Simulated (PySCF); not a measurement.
## Electronic structure of C₅H₁₁NSi in real space

Input file:

```
{"job": {"kind": "nmr", "xc": "PBE0", "basis": "pcSseg-1"}, "charge": 0, "multiplicity": 1}
C     -0.766762     2.910437     0.384179
C     -0.224901     1.843893     0.262562
Si     0.627243     0.191859     0.082213
C      0.975924    -0.072507    -1.765892
N      2.141955     0.066634     0.908573
C     -0.517027    -1.129701     0.840379
C     -1.870718    -1.213808     0.145934
H     -1.244410     3.843090     0.486041
H      1.650509     0.686985    -2.148268
H      1.430500    -1.041168    -1.947311
H      0.061381    -0.018147    -2.347460
H      2.922794     0.604874     0.570434
H      2.148720     0.052557     1.915414
H     -0.675659    -0.911020     1.897516
H     -0.032097    -2.105554     0.796767
H     -1.747783    -1.488659    -0.899263
H     -2.380880    -0.253701     0.186510
H     -2.507548    -1.959749     0.620016
```

Launched as:

```sh
OMP_NUM_THREADS=1 python probes_run.py task.json out
```

Geometry: GFN2-xTB.

Level of theory: PBE0/pcSseg-1, SCF density, gas phase, non-relativistic in PySCF.

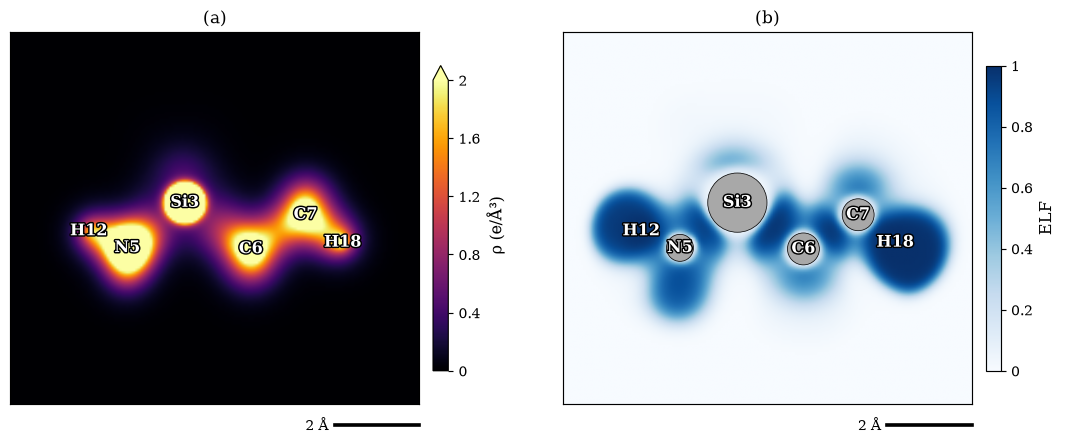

Figure 1. (a) electron density; (b) electron localisation function on the plane of atoms C6, C7 and H18. Grey discs cover the atomic cores in the ELF map.

**What do the fields say about this system?**

- The plane passes through Si, N, C and H nuclei.
- Si–N (1.73 Å): ρ at the midpoint is about 1.1 e/Å³; the ELF peaks at about 0.90 between the atoms, as expected for a shared but strongly polarised pair.
- N–H (1.01 Å): the density is about 2.8 e/Å³ at the midpoint; the ELF climbs to about 1 towards the hydrogen, as it does in any bond to H: a covalent bond by its length.

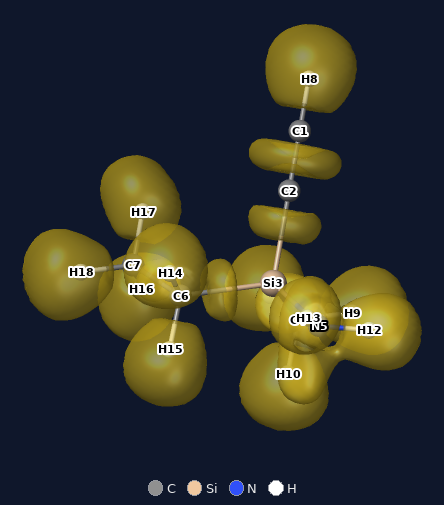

Figure 2. Isosurface of the electron localisation function at 0.8 (yellow), seen across its widest extent. Only the valence region is drawn (cores and ρ < 0.01 e/Å³ removed).

**What do the ELF domains correspond to?**

The surface consists of two regions between bonded C–C atoms (shared pairs), three regions between bonded C–Si atoms (shared pairs), nine regions around hydrogen nuclei and one joined region spread over several atoms (H, N), in which their bonds and any lone pairs are merged.


C–C (1.20 Å): the ELF peaks at about 0.85 between the atoms (a short, multiple covalent bond).

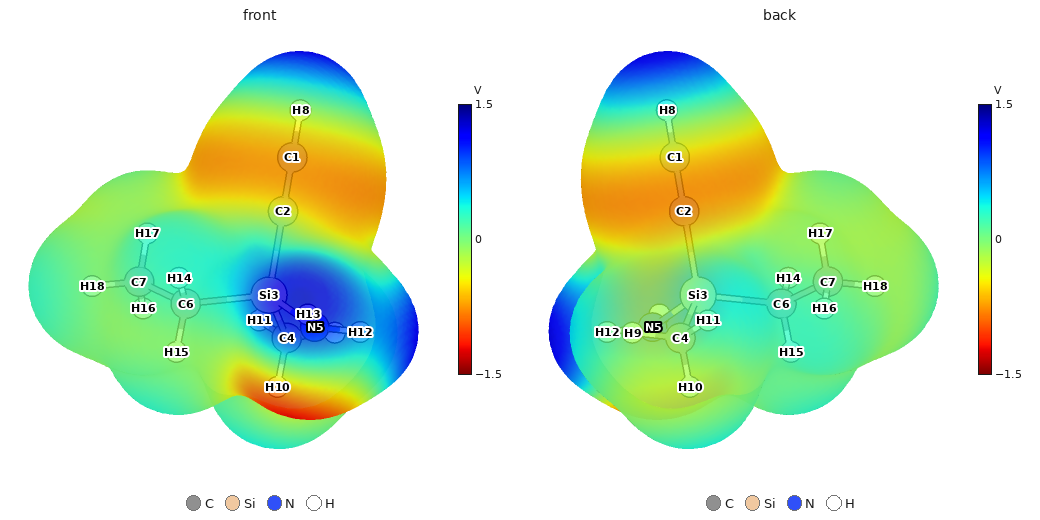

Figure 3. The electrostatic potential painted on the density surface at 0.001 e/bohr³, seen from the front and from behind; the colour scale runs from red (negative) to blue (positive).

**Describe the electrostatic potential map.**

The most negative region (about −1.2 V) lies over N5, the most positive (about +1.2 V) over H8, H12 and H13. N5 is a likely acceptor of a hydrogen bond.

**How polar is the molecule by this calculation?**

Its dipole moment is 0.76 D.

Time and hardware: the PBE0/pcSseg-1 NMR shielding run behind this (18 atoms in its input) took 64 s of wall time on one thread of Arm Neoverse N1, with a peak memory of 0.83 GiB. The host was shared with other jobs.
